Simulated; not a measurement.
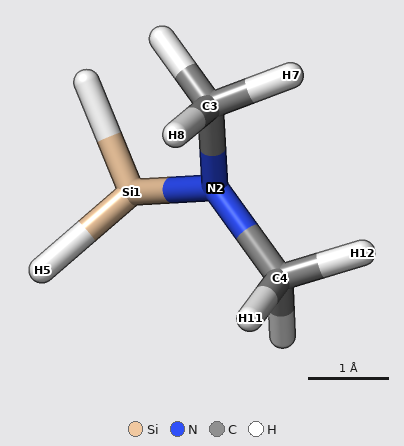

Fig. 1: The input geometry (stick view, seen at a tilt; atoms are numbered from 1 in the order of the input).

**Geometry relaxation, with input and output: C2H8NSi (part 1 of 2)**

System: C2H8NSi, multiplicity 2.
Method: PBE0/def2-SVP, UKS.

Figures and captions count atoms from 1; the log counts them from 0 in places.

## Input file
```yaml
crystal:
  periodic: [false, false, false]
  atoms:
    - {symbol: Si, position_ang: [-0.781910, -0.779030, 0.116660]}
    - {symbol: "N", position_ang: [-0.570940, 0.572760, 1.148560]}
    - {symbol: C, position_ang: [-1.662270, 1.318740, 1.717630]}
    - {symbol: C, position_ang: [0.710850, 0.873280, 1.734350]}
    - {symbol: H, position_ang: [-0.587450, -2.122430, 0.740340]}
    - {symbol: H, position_ang: [-2.204240, -0.658920, -0.323860]}
    - {symbol: H, position_ang: [-1.496600, 2.399410, 1.610240]}
    - {symbol: H, position_ang: [-1.793680, 1.113080, 2.790020]}
    - {symbol: H, position_ang: [-2.597140, 1.069760, 1.212130]}
    - {symbol: H, position_ang: [1.497590, 0.304170, 1.234690]}
    - {symbol: H, position_ang: [0.743470, 0.633920, 2.807280]}
    - {symbol: H, position_ang: [0.951650, 1.939540, 1.627610]}
basis:
  gaussian:
    orbitals: def2-SVP
magnetization:
  spin_polarized: true
  initial_magnetization: 1
hamiltonian:
  xc: {name: PBE0}
relax: {}
```

Hardware: 8 threads of Arm Neoverse V2, 24 GiB of memory available, shared host.

Launched with:
```bash
dft run input.yaml --threads 8 --pin off --max-ram 17400MiB --events-out events.jsonl --progress --plain --runs-dir runs
```

## What the program printed
```
The last accepted step is kept in runs//last_step.txt (removed where the run ends without a failure and the disk answers)
Functional definition: PBE0
  name "PBE0"
  parameter a = 0.25
  parameter kappa = 0.804
  parameter beta = 0.06672455060314922
  exchange = (1 - a)*pbe_x(kappa = kappa, mu = beta*pi^2/3) + a*exact_x
  correlation = pbe_c(beta = beta)
1107 factors; integrals over basis functions are off by at most 3.3e-4 eV
mean field evaluation 1: about -11552.0556 eV, gradient 3.4e1 eV
mean field evaluation 2: about -11541.7528 eV, gradient 5.6e1 eV
mean field evaluation 4: about -11557.8034 eV, gradient 2.4e0 eV
mean field evaluation 8: about -11557.8527 eV, gradient 1.3e-1 eV
mean field evaluation 16: about -11557.8529 eV, gradient 2.0e-4 eV
mean field -11557.85292842 eV, -424.7432609255 hartree, gradient 5.6e-5 eV, S^2 0.752138; 0 other end points of the search recorded, 0 dependent functions left out
the calculation of the forces begins
reference -11557.85295603 eV, -424.7432619401 hartree; 21, 20 occupied and 79, 80 virtual orbitals, 1107 factors
relax step   1: F+E_penalty+E_count = -11557.85292842 eV  Δ(F+E_penalty+E_count) = +0.000e0 eV  max|allowed force component| = 5.855e-1 eV/Å  Δτ_max = 0.0000 Å  (29 SCF iters, accepted)
these checks for a lower state are left out or cut short: starts, cluster_reference, orbital_swaps, neighbouring_geometries, increment
1107 factors; integrals over basis functions are off by at most 3.4e-4 eV
mean field -11557.88891597 eV, -424.7445834433 hartree, gradient 1.4e-5 eV, S^2 0.752191; 0 other end points of the search recorded, 0 dependent functions left out
the calculation of the forces begins
reference -11557.88894364 eV, -424.7445844601 hartree; 21, 20 occupied and 79, 80 virtual orbitals, 1107 factors
relax step   2: F+E_penalty+E_count = -11557.88891597 eV  Δ(F+E_penalty+E_count) = -3.599e-2 eV  max|allowed force component| = 3.095e-1 eV/Å  Δτ_max = 0.0642 Å  (31 SCF iters, accepted)
these checks for a lower state are left out or cut short: starts, cluster_reference, orbital_swaps, neighbouring_geometries, increment
1107 factors; integrals over basis functions are off by at most 3.4e-4 eV
mean field evaluation 32: about -11557.9101 eV, gradient 1.7e-5 eV
mean field -11557.91014954 eV, -424.7453637629 hartree, gradient 1.7e-5 eV, S^2 0.752413; 0 other end points of the search recorded, 0 dependent functions left out
the calculation of the forces begins
reference -11557.91017716 eV, -424.7453647777 hartree; 21, 20 occupied and 79, 80 virtual orbitals, 1107 factors
relax step   3: F+E_penalty+E_count = -11557.91014954 eV  Δ(F+E_penalty+E_count) = -2.123e-2 eV  max|allowed force component| = 1.682e-1 eV/Å  Δτ_max = 0.1317 Å  (32 SCF iters, accepted)
these checks for a lower state are left out or cut short: starts, cluster_reference, orbital_swaps, neighbouring_geometries, increment
1107 factors; integrals over basis functions are off by at most 3.5e-4 eV
mean field -11557.93261324 eV, -424.7461892884 hartree, gradient 1.6e-5 eV, S^2 0.752522; 0 other end points of the search recorded, 0 dependent functions left out
the calculation of the forces begins
reference -11557.93264062 eV, -424.7461902946 hartree; 21, 20 occupied and 79, 80 virtual orbitals, 1107 factors
relax step   4: F+E_penalty+E_count = -11557.93261324 eV  Δ(F+E_penalty+E_count) = -2.246e-2 eV  max|allowed force component| = 1.319e-1 eV/Å  Δτ_max = 0.1998 Å  (32 SCF iters, accepted)
these checks for a lower state are left out or cut short: starts, cluster_reference, orbital_swaps, neighbouring_geometries, increment
1107 factors; integrals over basis functions are off by at most 3.5e-4 eV
mean field -11557.94989525 eV, -424.7468243905 hartree, gradient 2.2e-5 eV, S^2 0.752857; 0 other end points of the search recorded, 0 dependent functions left out
the calculation of the forces begins
reference -11557.94992277 eV, -424.7468254020 hartree; 21, 20 occupied and 79, 80 virtual orbitals, 1107 factors
relax step   5: F+E_penalty+E_count = -11557.94989525 eV  Δ(F+E_penalty+E_count) = -1.728e-2 eV  max|allowed force component| = 3.603e-1 eV/Å  Δτ_max = 0.1928 Å  (31 SCF iters, accepted)
these checks for a lower state are left out or cut short: starts, cluster_reference, orbital_swaps, neighbouring_geometries, increment
1107 factors; integrals over basis functions are off by at most 3.6e-4 eV
mean field -11557.96619579 eV, -424.7474234244 hartree, gradient 1.6e-5 eV, S^2 0.752841; 0 other end points of the search recorded, 0 dependent functions left out
the calculation of the forces begins
reference -11557.96622319 eV, -424.7474244315 hartree; 21, 20 occupied and 79, 80 virtual orbitals, 1107 factors
relax step   6: F+E_penalty+E_count = -11557.96619579 eV  Δ(F+E_penalty+E_count) = -1.630e-2 eV  max|allowed force component| = 3.040e-1 eV/Å  Δτ_max = 0.2000 Å  (30 SCF iters, accepted)
these checks for a lower state are left out or cut short: starts, cluster_reference, orbital_swaps, neighbouring_geometries, increment
1107 factors; integrals over basis functions are off by at most 3.5e-4 eV
mean field -11557.96893345 eV, -424.7475240315 hartree, gradient 9.1e-6 eV, S^2 0.752698; 0 other end points of the search recorded, 0 dependent functions left out
the calculation of the forces begins
reference -11557.96896104 eV, -424.7475250455 hartree; 21, 20 occupied and 79, 80 virtual orbitals, 1107 factors
relax step   7: F+E_penalty+E_count = -11557.96893345 eV  Δ(F+E_penalty+E_count) = -2.738e-3 eV  max|allowed force component| = 3.281e-1 eV/Å  Δτ_max = 0.2000 Å  (31 SCF iters, accepted)
these checks for a lower state are left out or cut short: starts, cluster_reference, orbital_swaps, neighbouring_geometries, increment
1107 factors; integrals over basis functions are off by at most 3.5e-4 eV
mean field evaluation 64: about -11557.9814 eV, gradient 7.0e-2 eV
mean field -11557.98138569 eV, -424.7479816428 hartree, gradient 6.9e-5 eV, S^2 0.752788; 0 other end points of the search recorded, 0 dependent functions left out
the calculation of the forces begins
reference -11557.98141316 eV, -424.7479826526 hartree; 21, 20 occupied and 79, 80 virtual orbitals, 1107 factors
relax step   8: F+E_penalty+E_count = -11557.98138569 eV  Δ(F+E_penalty+E_count) = -1.245e-2 eV  max|allowed force component| = 7.429e-2 eV/Å  Δτ_max = 0.0562 Å  (28 SCF iters, accepted)
these checks for a lower state are left out or cut short: starts, cluster_reference, orbital_swaps, neighbouring_geometries, increment
1107 factors; integrals over basis functions are off by at most 3.5e-4 eV
mean field -11557.98187463 eV, -424.7479996113 hartree, gradient 4.9e-5 eV, S^2 0.752764; 0 other end points of the search recorded, 0 dependent functions left out
the calculation of the forces begins
reference -11557.98190211 eV, -424.7480006209 hartree; 21, 20 occupied and 79, 80 virtual orbitals, 1107 factors
relax step   9: F+E_penalty+E_count = -11557.98187463 eV  Δ(F+E_penalty+E_count) = -4.889e-4 eV  max|allowed force component| = 5.136e-2 eV/Å  Δτ_max = 0.0333 Å  (27 SCF iters, accepted)
these checks for a lower state are left out or cut short: starts, cluster_reference, orbital_swaps, neighbouring_geometries, increment
1107 factors; integrals over basis functions are off by at most 3.5e-4 eV
mean field -11557.98217742 eV, -424.7480107385 hartree, gradient 2.3e-5 eV, S^2 0.752777; 0 other end points of the search recorded, 0 dependent functions left out
the calculation of the forces begins
reference -11557.98220489 eV, -424.7480117481 hartree; 21, 20 occupied and 79, 80 virtual orbitals, 1107 factors
relax step  10: F+E_penalty+E_count = -11557.98217742 eV  Δ(F+E_penalty+E_count) = -3.028e-4 eV  max|allowed force component| = 8.585e-3 eV/Å  Δτ_max = 0.0146 Å  (26 SCF iters, accepted)
1107 factors; integrals over basis functions are off by at most 3.5e-4 eV
mean field evaluation 96: about -11557.9822 eV, gradient 5.3e-5 eV
```

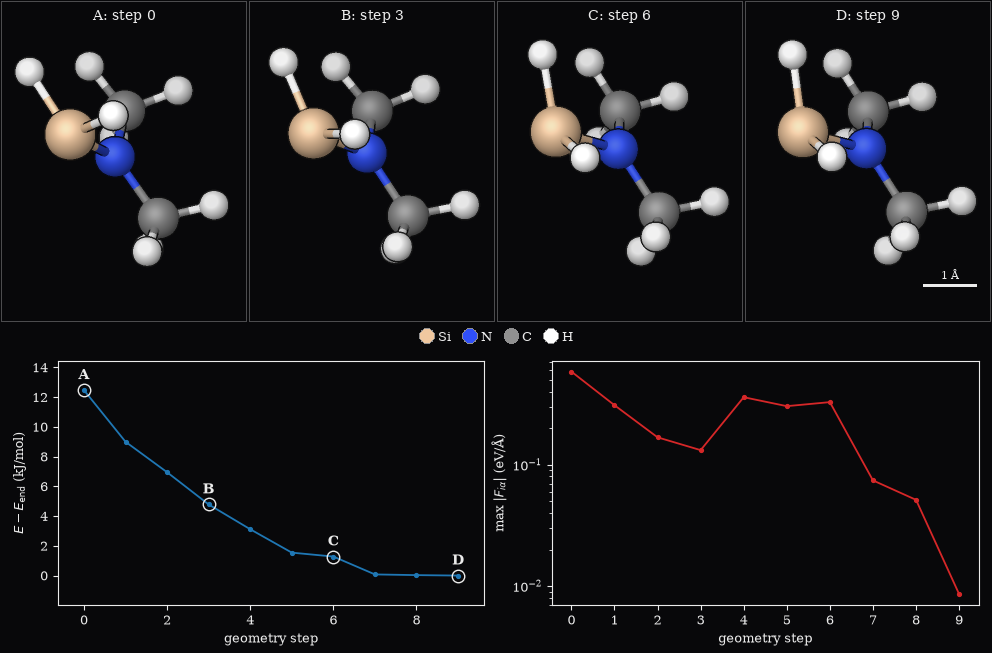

Fig. 2: Frames of the relaxation (ball-and-stick view, seen at a tilt) above the curves, on which the letters mark them (the first geometry is step 0 here and step 1 in the log).

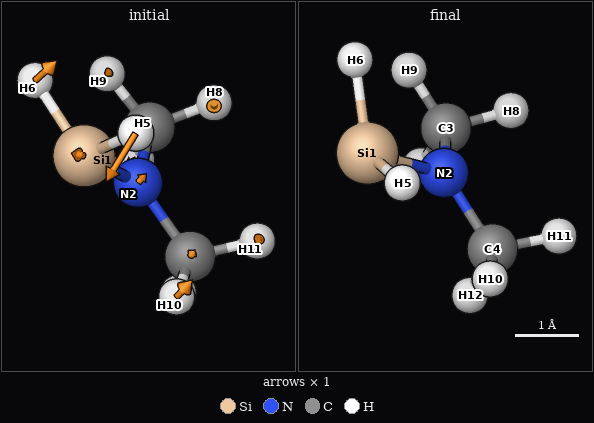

Fig. 3: Before (left) and after (right) the relaxation, at one scale (ball-and-stick view, seen at a tilt). The orange arrows give the displacements, at true length. The atom that moves furthest after the best rigid fit is H5 (0.93 Å). Largest moves by element: H 0.93 Å, Si 0.28 Å, N 0.21 Å, C 0.17 Å. Among the contacts that change: Si1–N2 1.714 → 1.745 Å, C3–H7 1.099 → 1.108 Å, Si1–H5 1.494 → 1.503 Å, C3–H9 1.092 → 1.100 Å. Among the angles that change: N2–Si1–H5 116.2° → 106.6°, N2–Si1–H6 103.4° → 106.7°. Over 9 geometry steps the energy falls by 12.5 kJ/mol. Largest force component: 0.59 eV/Å at the start, 0.0086 eV/Å at the end. (Atoms are counted from 1 in the order of the input.)

```
mean field -11557.98217742 eV, -424.7480107385 hartree, gradient 2.3e-5 eV, S^2 0.752777; 1 other end points of the search recorded, 0 dependent functions left out
the calculation of the forces begins
reference -11557.98220489 eV, -424.7480117481 hartree; 21, 20 occupied and 79, 80 virtual orbitals, 1107 factors
Total energy: -11557.98220489 eV, -424.7480117481 hartree
Atom 0 at    -0.919480    -0.598233    -0.049697 Å, force     0.000321     0.005469     0.006037 eV/Å
Atom 1 at    -0.671821     0.470250     1.307570 Å, force     0.003559     0.005524     0.001012 eV/Å
Atom 2 at    -1.676017     1.418415     1.717393 Å, force    -0.002647    -0.008585     0.001805 eV/Å
Atom 3 at     0.644946     0.737964     1.826972 Å, force     0.002803     0.001914    -0.004676 eV/Å
Atom 4 at     0.019044    -1.756878     0.138172 Å, force     0.003280    -0.005034    -0.002268 eV/Å
Atom 5 at    -2.345630    -1.066617     0.024076 Å, force    -0.005242    -0.000788    -0.001624 eV/Å
Atom 6 at    -1.445774     2.451585     1.389876 Å, force     0.003201     0.000561    -0.004122 eV/Å
Atom 7 at    -1.768727     1.436907     2.819446 Å, force     0.001810     0.001840     0.000796 eV/Å
Atom 8 at    -2.659500     1.146208     1.306309 Å, force     0.004233    -0.001734    -0.000338 eV/Å
Atom 9 at     1.354986    -0.039944     1.508890 Å, force    -0.006975     0.001242    -0.001540 eV/Å
Atom 10 at     0.634105     0.747620     2.932859 Å, force    -0.002993    -0.000513     0.001681 eV/Å
Atom 11 at     1.043196     1.717003     1.493783 Å, force    -0.001351     0.000104     0.003237 eV/Å
Dipole moment:     0.055897     0.227965     0.221932 e Å
```

Run time: the run behind this (12 atoms in its input) took 11 s on 8 threads of Arm Neoverse V2. The machine was shared, and the program was a development build.
